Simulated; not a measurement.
# The honeycomb InP monolayer under a gate

Wanted: Fermi level and gate voltage of the honeycomb InP monolayer as it is charged.

Program: an electronic-structure code. Level of theory: plane-wave DFT, PBE-D3(BJ), built-in PAW. Results are calculated unless marked as measured.

## (1) Starting point

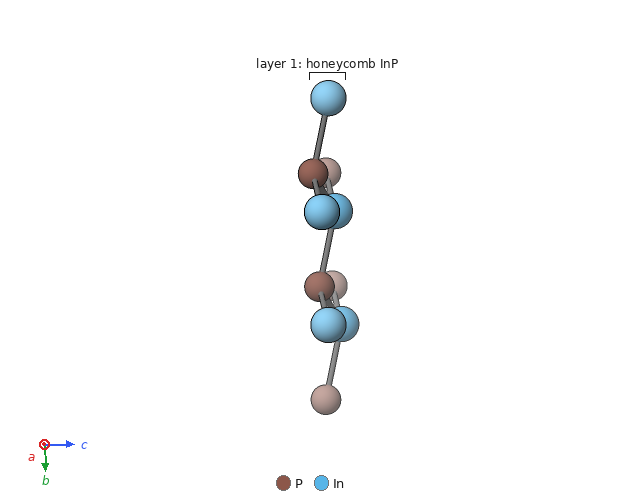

The cell as given, from the side, with the c axis across the page (phosphorus brown, indium blue). 1×2×1 cells are drawn. Some periodic images of atoms are drawn too.

The cell holds 2 atoms: 1 P and 1 In. Cell: a = 4.250 Å, b = 4.250 Å, c = 32.000 Å, α = 90.0°, β = 90.0°, γ = 120.0°. Vacuum lies along c.

## (2) Relaxing the slab

The starting cell is a guess, so the in-plane lattice and the atoms are relaxed first, with the slab cut off from its images along the normal.

Contents of input.yaml:

```yaml
crystal:
  lattice:
    - [4.25, 0.0, 0.0]
    - [-2.125, 3.6806079661, 0.0]
    - [0.0, 0.0, 31.9999999995]
  atoms:
    - { symbol: P, position: [0.6666666667, 0.3333333333, 0.4921875] }
    - { symbol: In, position: [0.3333333333, 0.6666666667, 0.5078125] }
  periodic: [true, true, false]
kpoints:
  mp_grid: { grid: [12, 12, 1] }
hamiltonian:
  xc: pbe
  dispersion: d3bj
scf:
  occupations: { method: fermi_dirac, width: 0.05 }
  convergence: { dr2_threshold: 1.0e-09 }
relax:
  f_tol: 0.004
  max_steps: 90
  cell: {}
output:
  write_potential: true
  write_density: true
  volumetric_format: npy
```

On the command line:

```
dft run input.yaml --threads 4 --pin off --max-ram 16384MiB --backend cpu --events-out ev --progress --plain --runs-dir out
```

Numbers of over 12 decimals in the logs are rounded to 6 here.

Output:

```text
Warning: relax.cell: scf.convergence.dr2_threshold = 1e-9 eV is looser than the 1.81405895691e-10 eV advised for a relaxation that steers and ends on the stress (1e-10 eV for each atom of the cell: 2, times the square of relax.cell.stress_2d_tol = 0.05 N/m over 10.5 Å (the atoms' height at the walk's start and 5 Å past either face), 4.762e-2 GPa, over a crystal's default 0.05). What an SCF threshold leaves in a stress goes as its square root, and in the free energy as the threshold itself, and one threshold admits the most on a small cell: [figures from the program's tests cut] Set scf.convergence.dr2_threshold to 1.81405895691e-10 eV or tighter. [rest of the remark cut]
Engine: dft, aarch64-unknown-linux-gnu
Pseudopotentials: kind: paw
Pseudopotential: P, paw, valence charge 5, recommended cutoff 420 eV (normal), P.paw
Pseudopotential: In, paw, valence charge 13, recommended cutoff 420 eV (normal), In.paw
Functional definition: PBE
  parameter kappa = 0.804
  parameter beta = 0.066725
  exchange = pbe_x(kappa = kappa, mu = beta*pi^2/3)
  correlation = pbe_c(beta = beta)
Crystal: 2 atoms, lattice volume = 500.563 Å³
Basis set: ecut = 420 eV, 9737 PW (Γ), exchange–correlation on 60×60×432 points (8 copies of the dense FFT grid, shifted against one another)
Bands: 13, of which v1, the nominal top of the filled ones, is band 9 counted from 1 (8 counted from 0)
Symmetry: 6 space group operations
Space group: P3m1 (ITA 156), of the structure as read, at distance tolerance 7.9e-5 Å
k-points: 19 of 144 (time reversal used)
Non-local potential: P, projectors of the file, l = 0: 2, l = 1: 2, l = 2: 2
Non-local potential: In, projectors of the file, l = 0: 2, l = 1: 2, l = 2: 2, l = 3: 2
PAW form: soft (Blöchl's): semilocal exchange-correlation on the pseudo side does not see the compensation charge
PAW one-centre angular grid: P, 110 points (default); XC on 64 Gauss nodes
PAW one-centre angular grid: In, 590 points (default); XC on 64 Gauss nodes
Initial density: superposition of atomic densities (neutral atoms: chi_scale 0, normalization atom), corrected by the library's trained network
Initial wavefunctions: pseudopotential atomic-orbital guess
Functional: x = pbe(κ = 0.804, μ = 0.219515), c = pbe(β = 0.066725)
SCF iter   1: F=—  HF=-6353.385725 eV  |F-HF|=—  |Δ(HF+E_count)|=         —  Δρ=1.43e-3  dr2=1.66e-2  ethr=1.77e-3  ⟨swp⟩=11.0  Hψ=2341  notcnv=0
preconditioner: auto → none  [insulator: Δε(μ)=0.883 eV  Ē_g=13.777 eV  σ=0.050 eV  W_gap=1.00  n_scr=14 (ndim 8)  ℏωp=7.0 eV  f_vac=0.834  D(μ)=0.00/eV (n_scr^D=0)  ε∞_Penn≈1.3]
SCF iter   2: F=—  HF=-6353.385548 eV  |F-HF|=—  |Δ(HF+E_count)|=   1.76e-4  Δρ=4.94e-4  dr2=1.50e-3  ethr=9.25e-5  ⟨swp⟩=4.1  Hψ=728  notcnv=0
SCF iter   3: F=—  HF=-6353.386548 eV  |F-HF|=—  |Δ(HF+E_count)|=   1.00e-3  Δρ=2.02e-4  dr2=3.06e-4  ethr=8.36e-6  ⟨swp⟩=3.1  Hψ=555  notcnv=0
SCF iter   4: F=—  HF=-6353.386862 eV  |F-HF|=—  |Δ(HF+E_count)|=   3.14e-4  Δρ=6.58e-5  dr2=4.68e-5  ethr=1.70e-6  ⟨swp⟩=3.3  Hψ=525  notcnv=0
SCF iter   5: F=—  HF=-6353.386889 eV  |F-HF|=—  |Δ(HF+E_count)|=   2.67e-5  Δρ=3.97e-5  dr2=5.47e-5  ethr=2.60e-7  ⟨swp⟩=2.6  Hψ=446  notcnv=0
SCF iter   6: F=—  HF=-6353.386879 eV  |F-HF|=—  |Δ(HF+E_count)|=   9.27e-6  Δρ=9.50e-6  dr2=5.00e-7  ethr=2.60e-7  ⟨swp⟩=3.2  Hψ=430  notcnv=0
SCF iter   7: F=—  HF=-6353.386842 eV  |F-HF|=—  |Δ(HF+E_count)|=   3.71e-5  Δρ=3.57e-6  dr2=5.67e-8  ethr=2.78e-9  ⟨swp⟩=3.2  Hψ=510  notcnv=0
SCF iter   8: F=—  HF=-6353.386842 eV  |F-HF|=—  |Δ(HF+E_count)|=   1.48e-8  Δρ=9.02e-7  dr2=4.55e-9  ethr=3.15e-10  ⟨swp⟩=2.5  Hψ=460  notcnv=0
SCF iter   9: F=-6353.386842 eV  HF=-6353.386842 eV  |F-HF|=2.40e-10  |Δ(HF+E_count)|=   5.08e-9  Δρ=1.20e-7  dr2=1.48e-10  ethr=5.56e-12  ⟨swp⟩=11.7  Hψ=1866  notcnv=0
SCF 1 converged in 9 iterations: F = -6353.386842 eV  dr2 = 1.48e-10
  greatest PAW one-centre occupation: 0.982 electrons in one spin orbital (limit 2), on the In atom at site 1 (counted from 0), in its partial waves of l = 2
relax step   1: F+E_penalty+E_count = -6353.38684235 eV  Δ(F+E_penalty+E_count) = +0.000e0 eV  max|allowed force component| = 5.385e-2 eV/Å  Δτ_max = 0.0000 Å  P = -0.800 N/m  Ω = 500.563 Å³  fix = [c, alpha, beta]  reactions: c +0.000 N/m  (9 SCF iters, accepted)
Crystal: 2 atoms, lattice volume = 493.725 Å³
Basis set: ecut = 420 eV, 9593 PW (Γ), exchange–correlation on 60×60×432 points (8 copies of the dense FFT grid, shifted against one another)
Initial density: handed on by an earlier stage of this run
Initial wavefunctions: those handed on with the density
iter 1 solved again at ethr=6.73e-6 eV; its pass at ethr=3.10e-3 eV (dr2=1.21e-3 eV) is discarded
SCF iter   1: F=—  HF=-6353.394905 eV  |F-HF|=—  |Δ(HF+E_count)|=         —  Δρ=3.24e-4  dr2=1.35e-3  ethr=6.73e-6  ⟨swp⟩=3.4  Hψ=2212  notcnv=0
preconditioner: auto → none  [insulator: Δε(μ)=1.058 eV  Ē_g=13.834 eV  σ=0.050 eV  W_gap=1.00  n_scr=16 (ndim 8)  ℏωp=7.1 eV  f_vac=0.831  D(μ)=0.00/eV (n_scr^D=0)  ε∞_Penn≈1.3]
SCF iter   2: F=—  HF=-6353.394710 eV  |F-HF|=—  |Δ(HF+E_count)|=   1.95e-4  Δρ=2.13e-4  dr2=9.97e-4  ethr=6.73e-6  ⟨swp⟩=3.0  Hψ=456  notcnv=0
SCF iter   3: F=—  HF=-6353.394550 eV  |F-HF|=—  |Δ(HF+E_count)|=   1.60e-4  Δρ=8.56e-5  dr2=1.47e-4  ethr=5.54e-6  ⟨swp⟩=3.2  Hψ=435  notcnv=0
SCF iter   4: F=—  HF=-6353.394525 eV  |F-HF|=—  |Δ(HF+E_count)|=   2.51e-5  Δρ=4.01e-5  dr2=7.40e-6  ethr=8.17e-7  ⟨swp⟩=2.7  Hψ=410  notcnv=0
SCF iter   5: F=—  HF=-6353.394531 eV  |F-HF|=—  |Δ(HF+E_count)|=   6.27e-6  Δρ=1.06e-5  dr2=4.23e-7  ethr=4.11e-8  ⟨swp⟩=2.6  Hψ=400  notcnv=0
SCF iter   6: F=—  HF=-6353.394488 eV  |F-HF|=—  |Δ(HF+E_count)|=   4.25e-5  Δρ=1.80e-6  dr2=1.21e-8  ethr=2.35e-9  ⟨swp⟩=2.6  Hψ=437  notcnv=0
SCF iter   7: F=-6353.394488 eV  HF=-6353.394488 eV  |F-HF|=5.44e-10  |Δ(HF+E_count)|=   1.69e-8  Δρ=3.26e-7  dr2=4.43e-10  ethr=5.56e-12  ⟨swp⟩=9.7  Hψ=2137  notcnv=0
SCF 2 converged in 7 iterations: F = -6353.394488 eV  dr2 = 4.43e-10
relax step   2: F+E_penalty+E_count = -6353.39448839 eV  Δ(F+E_penalty+E_count) = -7.646e-3 eV  max|allowed force component| = 1.730e-2 eV/Å  Δτ_max = 0.0005 Å  P = -0.309 N/m  Ω = 493.725 Å³  energy of the carried Pulay correction = +1.615e-4 eV  fix = [c, alpha, beta]  reactions: c -0.000 N/m  (7 SCF iters, accepted)
Crystal: 2 atoms, lattice volume = 489.379 Å³
Basis set: ecut = 420 eV, 9437 PW (Γ), exchange–correlation on 60×60×432 points (8 copies of the dense FFT grid, shifted against one another)
iter 1 solved again at ethr=2.75e-6 eV; its pass at ethr=3.10e-3 eV (dr2=4.94e-4 eV) is discarded
SCF iter   1: F=—  HF=-6353.396014 eV  |F-HF|=—  |Δ(HF+E_count)|=         —  Δρ=2.06e-4  dr2=5.60e-4  ethr=2.75e-6  ⟨swp⟩=3.3  Hψ=2223  notcnv=0
preconditioner: auto → none  [insulator: Δε(μ)=1.138 eV  Ē_g=13.859 eV  σ=0.050 eV  W_gap=1.00  n_scr=16 (ndim 8)  ℏωp=7.1 eV  f_vac=0.831  D(μ)=0.00/eV (n_scr^D=0)  ε∞_Penn≈1.3]
SCF iter   2: F=—  HF=-6353.395941 eV  |F-HF|=—  |Δ(HF+E_count)|=   7.34e-5  Δρ=1.44e-4  dr2=4.58e-4  ethr=2.75e-6  ⟨swp⟩=3.1  Hψ=462  notcnv=0
SCF iter   3: F=—  HF=-6353.395868 eV  |F-HF|=—  |Δ(HF+E_count)|=   7.27e-5  Δρ=5.55e-5  dr2=6.15e-5  ethr=2.55e-6  ⟨swp⟩=3.2  Hψ=421  notcnv=0
SCF iter   4: F=—  HF=-6353.395860 eV  |F-HF|=—  |Δ(HF+E_count)|=   8.70e-6  Δρ=2.59e-5  dr2=3.16e-6  ethr=3.42e-7  ⟨swp⟩=2.8  Hψ=436  notcnv=0
SCF iter   5: F=—  HF=-6353.395862 eV  |F-HF|=—  |Δ(HF+E_count)|=   2.81e-6  Δρ=6.59e-6  dr2=1.41e-7  ethr=1.76e-8  ⟨swp⟩=2.7  Hψ=420  notcnv=0
SCF iter   6: F=—  HF=-6353.395819 eV  |F-HF|=—  |Δ(HF+E_count)|=   4.35e-5  Δρ=1.21e-6  dr2=5.43e-9  ethr=7.85e-10  ⟨swp⟩=2.7  Hψ=453  notcnv=0
SCF iter   7: F=-6353.395819 eV  HF=-6353.395819 eV  |F-HF|=2.13e-10  |Δ(HF+E_count)|=   6.90e-9  Δρ=1.83e-7  dr2=1.50e-10  ethr=5.56e-12  ⟨swp⟩=11.7  Hψ=1887  notcnv=0
SCF 3 converged in 7 iterations: F = -6353.395819 eV  dr2 = 1.50e-10
  Residual-converged pass: ⟨swp⟩=1.1  Hψ=324  notcnv=0  max |occ|·‖R‖ = 7.0e-9 eV (tolerance 1.0e-8 eV)  dr2=1.50e-10  dr2_onsite=9.66e-12  max |Δocc| = 1.2e-22
relax step   3: F+E_penalty+E_count = -6353.39581891 eV  Δ(F+E_penalty+E_count) = -1.331e-3 eV  max|allowed force component| = 4.124e-3 eV/Å  Δτ_max = 0.0012 Å  P = +0.019 N/m  Ω = 489.379 Å³  energy of the carried Pulay correction = +2.653e-4 eV  fix = [c, alpha, beta]  reactions: c +0.000 N/m  (7 SCF iters, accepted)
[...]
relax step   4: F+E_penalty+E_count = -6353.39582180 eV  Δ(F+E_penalty+E_count) = -2.890e-6 eV  max|allowed force component| = 2.177e-4 eV/Å  Δτ_max = 0.0009 Å  P = -0.000 N/m  Ω = 489.560 Å³  energy of the carried Pulay correction = +2.609e-4 eV  fix = [c, alpha, beta]  reactions: c -0.000 N/m  (7 SCF iters, accepted)
Initial wavefunctions: pseudopotential atomic-orbital guess (no wavefunctions were taken with the density)
iter 1 solved again at ethr=5.19e-7 eV; its pass at ethr=3.10e-3 eV (dr2=9.33e-5 eV) is discarded
SCF iter   1: F=—  HF=-6353.395595 eV  |F-HF|=—  |Δ(HF+E_count)|=         —  Δρ=1.17e-5  dr2=1.18e-7  ethr=5.19e-7  ⟨swp⟩=4.9  Hψ=3396  notcnv=0
eigensolver tolerance schedule: the retry pair's looser diagonalisation over-reported the residual by 793.02 of it (diagonalisation noise at 0.15 of the residual, at the tolerance the schedule requests for it); recorded, not acted on — ethr = c·dr2/N_el stays at c = 1.0e-1
preconditioner: auto → none  [insulator: Δε(μ)=1.139 eV  Ē_g=13.850 eV  σ=0.050 eV  W_gap=1.00  n_scr=16 (ndim 8)  ℏωp=7.1 eV  f_vac=0.832  D(μ)=0.00/eV (n_scr^D=0)  ε∞_Penn≈1.3]
SCF iter   2: F=—  HF=-6353.395559 eV  |F-HF|=—  |Δ(HF+E_count)|=   3.54e-5  Δρ=5.25e-6  dr2=2.40e-8  ethr=6.53e-10  ⟨swp⟩=3.6  Hψ=624  notcnv=0
SCF iter   3: F=—  HF=-6353.395559 eV  |F-HF|=—  |Δ(HF+E_count)|=   3.96e-8  Δρ=1.39e-6  dr2=8.88e-9  ethr=1.33e-10  ⟨swp⟩=3.0  Hψ=463  notcnv=0
SCF iter   4: F=—  HF=-6353.395560 eV  |F-HF|=—  |Δ(HF+E_count)|=   2.91e-9  Δρ=6.92e-7  dr2=1.31e-8  ethr=4.93e-11  ⟨swp⟩=2.5  Hψ=443  notcnv=0
SCF iter   5: F=-6353.395559 eV  HF=-6353.395559 eV  |F-HF|=4.87e-10  |Δ(HF+E_count)|=   2.02e-9  Δρ=2.29e-7  dr2=6.75e-10  ethr=5.56e-12  ⟨swp⟩=13.4  Hψ=2304  notcnv=0
SCF 5 converged in 5 iterations: F = -6353.395559 eV  dr2 = 6.75e-10
relax step   5: F+E_penalty+E_count = -6353.39555950 eV  Δ(F+E_penalty+E_count) = +2.623e-4 eV  max|allowed force component| = 2.810e-4 eV/Å  Δτ_max = 0.0000 Å  P = -0.001 N/m  Ω = 489.560 Å³  fix = [c, alpha, beta]  reactions: c -0.000 N/m  stress off target by 7.39e-4 N/m on what of the cell is left free  SCF on the basis re-selected at this cell (its energy is not comparable with the rows above)  (5 SCF iters)
basis re-selected at this cell: Δ(F+E_penalty+E_count) = +2.623e-4 eV, ΔP = -0.000 N/m vs the last step (what re-selecting the basis moved, of the pressure what is left beyond the Pulay correction that the steps carried, after the strain that the cell walked since its last selection, with what the two solves' SCF thresholds leave and, on support functions, any second-order correction that the steps lacked; it is no m [...]
SCF converged after 5 iterations
Free energy (F): -6353.395559 eV
Harris-Foulkes:  -6353.395559 eV  (|F-HF|=4.87e-10)
Internal energy: -6353.395559 eV  (E = F + TS)
E sigma→0 (E₀):  -6353.395559 eV
Entropy (-TS):   -0.000000 eV (-0.000 meV/atom)
Fermi energy:    -4.551684 eV
--- Per-component energies (eV) ---
  E_band       = -263.139797
  E_kinetic    = 310.911723
  E_local      = -15394.084457  (includes V_loc(G=0)·N_el)
  E_nonlocal   = 401.020416
  E_hartree    = 7443.861849
  E_xc         = -275.387274
  E_vxc        = -158.056690  (∫ρ·V_xc dr)
  E_paw        = -4724.113550  (= ΣΔE_a)
  E_vpaw       = -310.654464  (= ΣTr[D̂ρ^β])
  E_aug_tail   = 0.000029  (compensation charges beyond the density's cutoff)
  E_ewald      = 5884.654477
  E_disp       = -0.258771  (pairwise vdW)
  E_smearing   = -0.000000  (= −TS)
  E_closure    = -0.000000  (closes the sum)
  Σ components = -6353.395559   (vs F -6353.395559, Δ=0.00e0)
--- Forces (eV/Å), atoms counted from 1 ---
  atom   1  P     -0.00000000     0.00000000    -0.00028542
  atom   2  In     0.00000000    -0.00000000     0.00027657
  max |Σ_I F_I| component: 8.85e-6 eV/Å
--- 2D stress c σ (N/m, compression-positive) ---
       -0.000739       0.000000      -0.000000
       -0.000000      -0.000739       0.000000
       -0.000000       0.000000      -0.000000
  P = ½ c Tr σ = -0.0007 N/m
--- Band table (eV; the first three rows and the last of 19) ---
  k-point 0: bands = [... 5 lower, -15.2429, -7.1270, -5.3322, -5.3322, -4.0173, -1.6233, -0.3565, -0.1661]
  k-point 1: bands = [... 5 lower, -15.1836, -7.1401, -5.9342, -5.4511, -3.4639, -1.5465, -0.3136, -0.2607]
  k-point 2: bands = [... 5 lower, -15.0094, -7.5257, -6.4536, -5.7417, -2.8514, -1.4434, -0.3273, -0.0333]
  k-point 18: bands = [... 5 lower, -13.7000, -10.3000, -8.0191, -5.1566, -3.0083, 0.2588, 0.3353, 1.6384]
  the weakly bound empty levels are not read free of the cell's end (no_gap_told)
--- Relaxed structure (4 steps of the walk, 4 accepted, 1 SCFs on fresh bases) ---
  F+E_penalty+E_count = -6353.39555950 eV   max|allowed force component| = 2.810e-4 eV/Å   (the final SCF, on the basis selected at the relaxed cell)
  cell:  # Å, volume = 489.5604 Å³
    - [4.203033, 0, 0]
    - [-2.101517, 3.639934, 0]
    - [0, 0, 31.9999999995]
  atoms:
    - { symbol: P, position: [0.666667, 0.333333, 0.492138] }
    - { symbol: In, position: [0.333333, 0.666667, 0.507862] }
```

The job ended after 18 s (4 threads of Arm Neoverse V1, shared host; peak memory 0.73 GiB; 66 s of CPU time).

The steps of the relaxation:

| step | energy less that of the first step (eV) | largest force component (eV/Å) | volume (Å³) |
| --- | --- | --- | --- |
| 1 | 0.0000 | 0.0538 | 500.56 |
| 2 | -0.0076 | 0.0173 | 493.72 |
| 3 | -0.0090 | 0.0041 | 489.38 |
| 4 | -0.0090 | 0.0002 | 489.56 |
| 5* | -0.0087 | 0.0003 | 489.56 |

Relaxation steps marked * repeat the geometry before them on a plane-wave basis chosen anew for their cell, so energy and pressure can jump there.

Forces are held to the 6 operations that the run works with; a distortion that breaks them can't arise in this run.

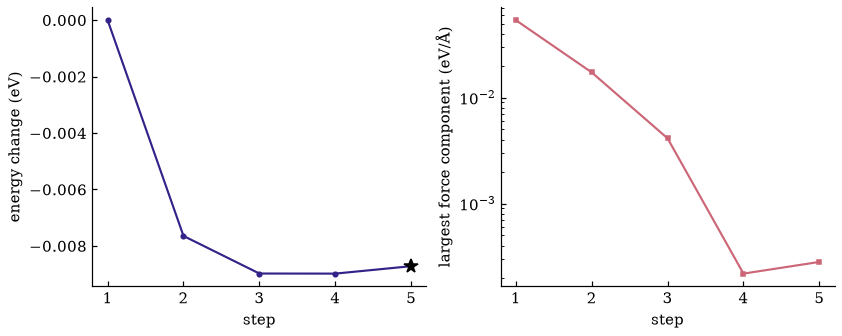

Energy and largest force along the relaxation. Stars mark steps on a basis chosen anew.

| cell as run | before | after | change |
| --- | --- | --- | --- |
| a (Å) | 4.250 | 4.203 | -1.1 % |
| b (Å) | 4.250 | 4.203 | -1.1 % |

The relaxed structure:

```
P In
1.0
     4.20303    0.00000    0.00000
    -2.10152    3.63993    0.00000
     0.00000    0.00000   32.00000
P In
1 1
Direct
  0.66667 0.33333 0.49214
  0.33333 0.66667 0.50786
```

The lattice constant a goes from 4.250 to 4.203 Å.

(Continued in part 2 of 3.)

[Logs are printed without paths, hosts, clocks, repeated set-up lines and the standing remarks that a program may print on its own settings, such as how far it seeks lower states.]

[Hosts, paths, dates, database ids (printed as entryN), source tags and the programs' standing remarks are cut or masked in the printed files.]

[Maps of the electrostatic potential energy from the program leave out the sawtooth potential of an applied field or a dipole correction, so their vacuum need not be flat; planar profiles and work functions include it.]
